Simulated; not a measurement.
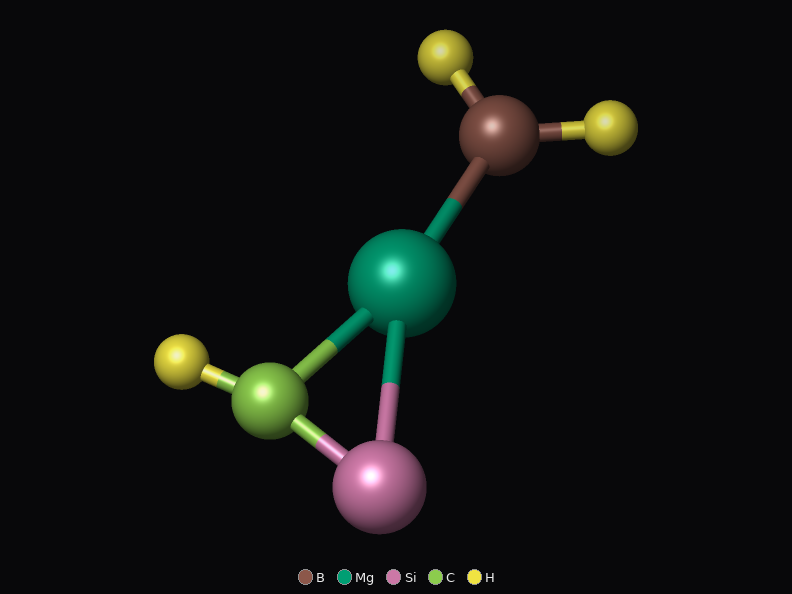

Computed geometry: PBE0-D4/def2-TZVP optimisation. No frequency run is at hand to confirm it as a minimum. Properties computed with RKS PBE0-D4/def2-TZVPP.

Predict the main results.

The species is CH₃BMgSi.
- HOMO energy (Kohn–Sham orbital): −6.61 eV
- LUMO energy (Kohn–Sham orbital): −2.33 eV
- HOMO–LUMO gap: 4.28 eV
- dispersion correction: −10.6 kJ/mol

A run of the PBE0-D4/def2-TZVPP calculation behind this (7 atoms in its input) needed 2.6 s on 2 threads of Arm Neoverse V2. The host was shared with other jobs. The program was a development build.
